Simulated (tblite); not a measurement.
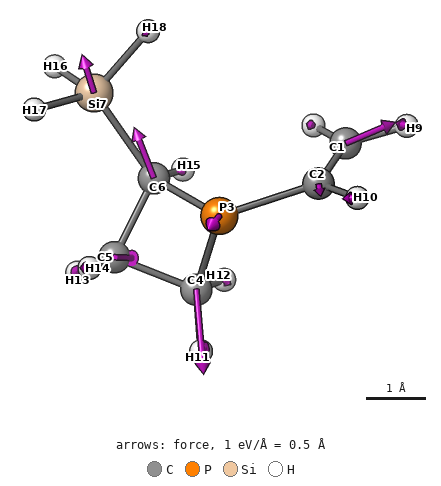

Starting geometry of C₅H₁₁PSi with the computed forces as purple arrows. A ball-and-stick model, seen face on.

Method: tblite 0.8.0, GFN2-xTB geometry optimisation, gas phase. 

Q: What follows when this structure is relaxed?

A: It isn't relaxed: the largest force vector, on a C atom, is 3.30 eV/Å. The final displacements have little in common with the starting forces (cosine between the two patterns 0.12). The energy falls by 1.125 eV in 163 geometry steps. The atom that moves furthest after the best rigid fit is an H atom (2.13 Å). By element the largest moves are H 2.13 Å, C 0.97 Å, P 0.52 Å, Si 0.46 Å. Near-neighbour distances that change, for instance: C–Si 1.851 → 1.900 Å, C–P 1.797 → 1.825 Å, C–H 1.117 → 1.090 Å, C–P 1.859 → 1.885 Å. Among the angles between lasting bonds that change: C–P–C 116.3° → 99.4°, C–P–C 113.0° → 97.5°, C–C–C 85.0° → 96.8°. Among other motions, torsion angles change about C–C by about 70°, C–C by about 70°, C–P by about 65°.

Run time: the GFN2-xTB geometry optimisation behind this (18 atoms in its input) took 2 s of wall time on one thread of Arm Neoverse N1, with a peak memory of 0.18 GiB. The host was shared with other jobs.
